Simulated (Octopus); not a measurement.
**TlCl (SMILES [Cl][Tl]): a chain of runs**

Aim: a series of 17 runs (PBE, UPBE) of ClTl. The setting varied is the box margin, stencil order. 

Program for the calculation: Octopus 16.4.

11 further runs of the same task are left out: 11 set aside as unsound or not needed.

**1. The structure to begin with**

TlCl: 2 atoms, total charge 0, spin state singlet. SMILES: `[Cl][Tl]`. The bond length is the measured one.

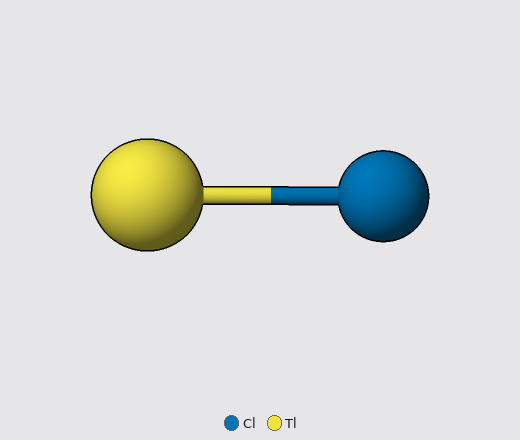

The structure, seen from a chosen angle (chlorine blue, thallium yellow).

**2. Energy and gradient at PBE (scalar, in the pseudopotentials, hscv_pbe potentials, box margin 3.5 angstrom, extra states 0, grid spacing 0.19 angstrom, mix field default) (run 1)**

The input, geometry.xyz:

```xyz
2

Cl     0.000000     0.000000    -1.242413
Tl     0.000000     0.000000     1.242413
```

Command:

```console
$ OMP_NUM_THREADS=1 octopus > gs.log
```

Output:

```text
Version                : 16.4
************************** Calculation Mode **************************
Input: [CalculationMode = gs]
Input: [SpinComponents = unpolarized]
******************************* Space ********************************
Octopus will run in 3 dimension(s).
Octopus will treat the system as periodic in 0 dimension(s).
Input: [AllElectronType = no]
Input: [PseudopotentialSet = hscv_pbe]
Reading Coordinates from geometry.xyz
****************************** Species *******************************
** Warning:
**   Eigenstate for l =  2 is not normalized
**   (abs(1 - norm) =     0.036621)
  Species 'Cl'
    type             : pseudopotential
    file format      : QSO
    valence charge   : 7.0
    atomic number    :  17
    form on file     : semilocal
    orbital origin   : from file
    lmax             : 2
    llocal           : 2
    projectors per l : 1
    total projectors : 2
    application form : kleinman-bylander
    orbitals         :  2
    bound orbitals   :  2
  Species 'Tl'
    type             : pseudopotential
    file format      : QSO
    valence charge   : 13.0
    atomic number    :  81
    form on file     : semilocal
    orbital origin   : from file
    lmax             : 2
    llocal           : 0
    projectors per l : 1
    total projectors : 2
    application form : kleinman-bylander
    orbitals         :  9
    bound orbitals   :  9
***************************** Symmetries *****************************
Symmetry elements : (Cinf) (sigma)
Symmetry group    : Cinfv
Input: [CurvMethod = curv_affine]
Input: [DerivativesStencil = stencil_star]
Input: [SmearingFunction = semiconducting]
Input: [SymmetrizeDensity = no]
******************************* States *******************************
Total electronic charge  =       20.000
Number of states         =       10
States block-size        =        4
************************** Parallelization ***************************
Info: Octopus will run in *serial*
******************************** Grid ********************************
Simulation Box:
  Type = minimum
  Radius  [A] =   3.500
Main mesh:
  Spacing [A] = ( 0.190, 0.190, 0.190)    volume/point [A^3] =      0.00686
  # inner mesh =      39565
  # total mesh =      62741
  Grid Cutoff [eV] =  1041.634699    Grid Cutoff [Ry] =    76.558745
Input: [StatesPack = yes]
Input: [StatesOrthogonalization = cholesky_serial]
Info: the XCFunctional has been selected to match the pseudopotentials
      used in the calculation.
**************************** Theory Level ****************************
Input: [TheoryLevel = kohn_sham]
Exchange-correlation:
  Exchange
    Perdew, Burke & Ernzerhof (GGA)
  Correlation
    Perdew, Burke & Ernzerhof (GGA)
****************************** Hartree *******************************
Input: [DressedOrbitals = no]
The chosen Poisson solver is 'interpolating scaling functions'
Input: [FilterPotentials = filter_TS]
Info: Pseudopotential for Cl
  Radii for localized parts:
    local part     =  1.5 A
    non-local part =  1.2 A
    orbitals       =  4.2 A
Info: Pseudopotential for Tl
  Radii for localized parts:
    local part     =  2.0 A
    non-local part =  1.7 A
    orbitals       =  7.3 A
Input: [RelativisticCorrection = non_relativistic]
Input: [DFTULevel = dft_u_none]
Input: [MagneticConstrain = 0]
****************** Approximate memory requirements *******************
Mesh
  global  :       0.5 MiB
  local   :       1.9 MiB
  total   :       2.4 MiB
States
  real    :       4.8 MiB (par_kpoints + par_states + par_domains)
  complex :       9.6 MiB (par_kpoints + par_states + par_domains)
Info: Generating external potential
      done.
Input: [InteractionTiming = timing_exact]
Info: Octopus initialization completed.
Info: Starting calculation mode.
Info: Allocating ground state wave-functions
      Block       1 contains       4 states:       1 -       4
      Block       2 contains       4 states:       5 -       8
      Block       3 contains       2 states:       9 -      10
Info: Ground-state allocation done.
Info: Could not find 'restart/gs' directory for restart.
Info: No restart information will be read.
** Warning:
**   Unable to read wavefunctions.
**   Starting from scratch!
**************************** Eigensolver *****************************
Input: [Eigensolver = cg]
Input: [Preconditioner = pre_filter]
Input: [PreconditionerFilterFactor = 0.5000]
Input: [SubspaceDiagonalization = standard]
Input: [MixField = potential] (what to mix during SCF cycles)
Input: [MixingScheme = broyden]
Info: Mixing uses    4 steps and restarts after   20 steps.
Input: [LCAOStart = lcao_states]
Input: [LCAOScaleFactor = 1.000]
Input: [LCAOMaximumOrbitalRadius = 10.58 A]
Info: Double-precision storage for     1 extra orbitals will be allocated.
Info: Unnormalized total charge =     14.945814
Info: Renormalized total charge =     20.000000
Info: Setting up Hamiltonian.
Info: Performing initial LCAO calculation with     11 orbitals.
Info: Getting Hamiltonian matrix elements.
Eigenvalues [eV]
 #st  Spin   Eigenvalue      Occupation
   1   --   -55.837746       2.000000
   2   --    -8.594203       2.000000
   3   --     9.652327       2.000000
   4   --    14.056541       2.000000
   5   --    14.056541       2.000000
   6   --    19.455501       2.000000
   7   --    26.797278       2.000000
   8   --    27.233052       2.000000
   9   --    27.233052       2.000000
  10   --    27.834348       2.000000
Info: Ground-state restart information will be written to 'restart/gs'.
Info: SCF using real wavefunctions.
Info: Starting SCF iteration.
*********************** SCF CYCLE ITER #    1 ************************
 etot  = -2.67804776E+03 abs_ev   =  7.80E+02 rel_ev   =  1.35E+00
 ediff =        9.84E+01 abs_dens =  3.36E+01 rel_dens =  1.68E+00
Converged eigenvectors: 0
#  State  Eigenvalue [eV]  Occupation    Error
      1      -57.203526    2.000000   ( 7.9E-02)
      2      -42.685981    2.000000   ( 2.0E-01)
      3      -42.685981    2.000000   ( 2.0E-01)
      4      -41.192014    2.000000   ( 1.6E-01)
      5      -21.929960    2.000000   ( 1.5E-01)
      6      -20.953596    2.000000   ( 2.0E-01)
      7      -20.953596    2.000000   ( 2.0E-01)
      8      -20.654838    2.000000   ( 2.4E-01)
      9      -14.204889    2.000000   ( 2.4E-01)
     10       -5.737892    2.000000   ( 2.1E-01)
                                                                     ^
*********************** SCF CYCLE ITER #    2 ************************
 etot  = -1.59669129E+03 abs_ev   =  3.30E+02 rel_ev   =  1.34E+00
 ediff =        3.97E+01 abs_dens =  2.74E+01 rel_dens =  1.37E+00
Converged eigenvectors: 0
#  State  Eigenvalue [eV]  Occupation    Error
      1      -21.786765    2.000000   ( 1.5E-01)
      2      -21.467845    2.000000   ( 2.3E-01)
      3      -21.467845    2.000000   ( 2.3E-01)
      4      -21.076849    2.000000   ( 2.3E-01)
      5      -15.413854    2.000000   ( 1.7E-01)
      6      -11.768114    2.000000   ( 6.3E-01)
      7       -4.156366    2.000000   ( 2.8E-01)
      8       -4.156366    2.000000   ( 2.8E-01)
      9       -3.953470    2.000000   ( 1.5E-01)
     10        2.040426    2.000000   ( 4.5E-01)
                                                                     ^
[eigenvalue tables of the cycles between left out]
*********************** SCF CYCLE ITER #    3 ************************
 etot  = -1.67216515E+03 abs_ev   =  3.86E+01 rel_ev   =  1.35E-01
 ediff =        2.77E+00 abs_dens =  4.41E+00 rel_dens =  2.20E-01
*********************** SCF CYCLE ITER #    4 ************************
 etot  = -1.71224391E+03 abs_ev   =  1.60E+01 rel_ev   =  5.32E-02
 ediff =        1.47E+00 abs_dens =  2.52E+00 rel_dens =  1.26E-01
*********************** SCF CYCLE ITER #    5 ************************
 etot  = -1.71468632E+03 abs_ev   =  3.16E+00 rel_ev   =  1.04E-02
 ediff =        8.98E-02 abs_dens =  4.18E-01 rel_dens =  2.09E-02
*********************** SCF CYCLE ITER #    6 ************************
 etot  = -1.71792687E+03 abs_ev   =  4.69E+00 rel_ev   =  1.52E-02
 ediff =        1.19E-01 abs_dens =  1.23E+00 rel_dens =  6.16E-02
*********************** SCF CYCLE ITER #    7 ************************
 etot  = -1.71934194E+03 abs_ev   =  9.31E-02 rel_ev   =  3.01E-04
 ediff =        5.20E-02 abs_dens =  2.26E-01 rel_dens =  1.13E-02
*********************** SCF CYCLE ITER #    8 ************************
 etot  = -1.72302439E+03 abs_ev   =  3.17E-01 rel_ev   =  1.03E-03
 ediff =        1.35E-01 abs_dens =  8.86E-01 rel_dens =  4.43E-02
*********************** SCF CYCLE ITER #    9 ************************
 etot  = -1.91746805E+03 abs_ev   =  4.00E+01 rel_ev   =  1.15E-01
 ediff =        7.15E+00 abs_dens =  3.83E+00 rel_dens =  1.92E-01
*********************** SCF CYCLE ITER #   10 ************************
 etot  = -1.93260124E+03 abs_ev   =  7.87E+00 rel_ev   =  2.21E-02
 ediff =        5.56E-01 abs_dens =  2.50E+00 rel_dens =  1.25E-01
*********************** SCF CYCLE ITER #   11 ************************
 etot  = -1.93100938E+03 abs_ev   =  5.13E-01 rel_ev   =  1.44E-03
 ediff =        5.85E-02 abs_dens =  1.10E-01 rel_dens =  5.50E-03
*********************** SCF CYCLE ITER #   12 ************************
 etot  = -1.93255450E+03 abs_ev   =  7.58E-01 rel_ev   =  2.13E-03
 ediff =        5.68E-02 abs_dens =  1.92E-01 rel_dens =  9.60E-03
[... 10 further cycles ...]
*********************** SCF CYCLE ITER #   23 ************************
 etot  = -1.76058268E+03 abs_ev   =  2.24E-01 rel_ev   =  8.89E-04
 ediff =        1.19E-02 abs_dens =  6.00E-03 rel_dens =  3.00E-04
*********************** SCF CYCLE ITER #   24 ************************
 etot  = -1.76002256E+03 abs_ev   =  3.38E-01 rel_ev   =  1.34E-03
 ediff =        2.06E-02 abs_dens =  9.72E-03 rel_dens =  4.86E-04
*********************** SCF CYCLE ITER #   25 ************************
 etot  = -1.76001406E+03 abs_ev   =  1.68E-02 rel_ev   =  6.67E-05
 ediff =        3.12E-04 abs_dens =  2.82E-03 rel_dens =  1.41E-04
*********************** SCF CYCLE ITER #   26 ************************
 etot  = -1.76013973E+03 abs_ev   =  5.98E-02 rel_ev   =  2.37E-04
 ediff =        4.62E-03 abs_dens =  3.47E-03 rel_dens =  1.74E-04
*********************** SCF CYCLE ITER #   27 ************************
 etot  = -1.76010927E+03 abs_ev   =  1.89E-02 rel_ev   =  7.48E-05
 ediff =        1.12E-03 abs_dens =  1.20E-03 rel_dens =  5.98E-05
*********************** SCF CYCLE ITER #   28 ************************
 etot  = -1.76009895E+03 abs_ev   =  3.00E-03 rel_ev   =  1.19E-05
 ediff =        3.79E-04 abs_dens =  6.72E-04 rel_dens =  3.36E-05
*********************** SCF CYCLE ITER #   29 ************************
 etot  = -1.76010555E+03 abs_ev   =  3.32E-03 rel_ev   =  1.32E-05
 ediff =        2.43E-04 abs_dens =  2.42E-04 rel_dens =  1.21E-05
*********************** SCF CYCLE ITER #   30 ************************
 etot  = -1.76010351E+03 abs_ev   =  1.31E-03 rel_ev   =  5.20E-06
 ediff =        7.53E-05 abs_dens =  4.52E-05 rel_dens =  2.26E-06
*********************** SCF CYCLE ITER #   31 ************************
 etot  = -1.76010328E+03 abs_ev   =  3.53E-05 rel_ev   =  1.40E-07
 ediff =        8.36E-06 abs_dens =  1.08E-05 rel_dens =  5.40E-07
*********************** SCF CYCLE ITER #   32 ************************
 etot  = -1.76010300E+03 abs_ev   =  1.65E-05 rel_ev   =  6.56E-08
 ediff =        1.02E-05 abs_dens =  3.06E-05 rel_dens =  1.53E-06
*********************** SCF CYCLE ITER #   33 ************************
 etot  = -1.76010280E+03 abs_ev   =  7.54E-05 rel_ev   =  2.99E-07
 ediff =        7.37E-06 abs_dens =  9.63E-06 rel_dens =  4.81E-07
Converged eigenvectors: 0
#  State  Eigenvalue [eV]  Occupation    Error
      1      -18.603178    2.000000   ( 3.1E-07)
      2      -15.835243    2.000000   ( 9.2E-08)
      3      -15.752461    2.000000   ( 7.4E-08)
      4      -15.598097    2.000000   ( 8.4E-08)
      5      -15.598096    2.000000   ( 8.6E-08)
      6      -15.467124    2.000000   ( 1.3E-07)
      7      -10.205135    2.000000   ( 3.4E-07)
      8       -6.390390    2.000000   ( 2.6E-07)
      9       -6.390389    2.000000   ( 2.3E-07)
     10       -6.204471    2.000000   ( 2.4E-07)
                                                                     ^
*********************** SCF CYCLE ITER #   34 ************************
 etot  = -1.76010296E+03 abs_ev   =  1.09E-04 rel_ev   =  4.34E-07
 ediff =        5.98E-06 abs_dens =  2.07E-06 rel_dens =  1.04E-07
Converged eigenvectors: 10
#  State  Eigenvalue [eV]  Occupation    Error
      1      -18.603181    2.000000   ( 8.6E-08)
      2      -15.835251    2.000000   ( 4.4E-08)
      3      -15.752469    2.000000   ( 5.8E-08)
      4      -15.598105    2.000000   ( 7.5E-08)
      5      -15.598105    2.000000   ( 7.0E-08)
      6      -15.467132    2.000000   ( 8.1E-08)
      7      -10.205140    2.000000   ( 8.9E-08)
      8       -6.390391    2.000000   ( 7.1E-08)
      9       -6.390391    2.000000   ( 8.2E-08)
     10       -6.204474    2.000000   ( 8.8E-08)
                                                                     ^
Info: SCF converged in   34 iterations
Info: Number of matrix-vector products:       3925
Octopus emitted 2 warnings.
```

It took 6.3 s on 1 thread of Intel Xeon 6975P-C (Granite Rapids), shared host; peak memory 0.068 GiB.

[end of part 1 of 4]
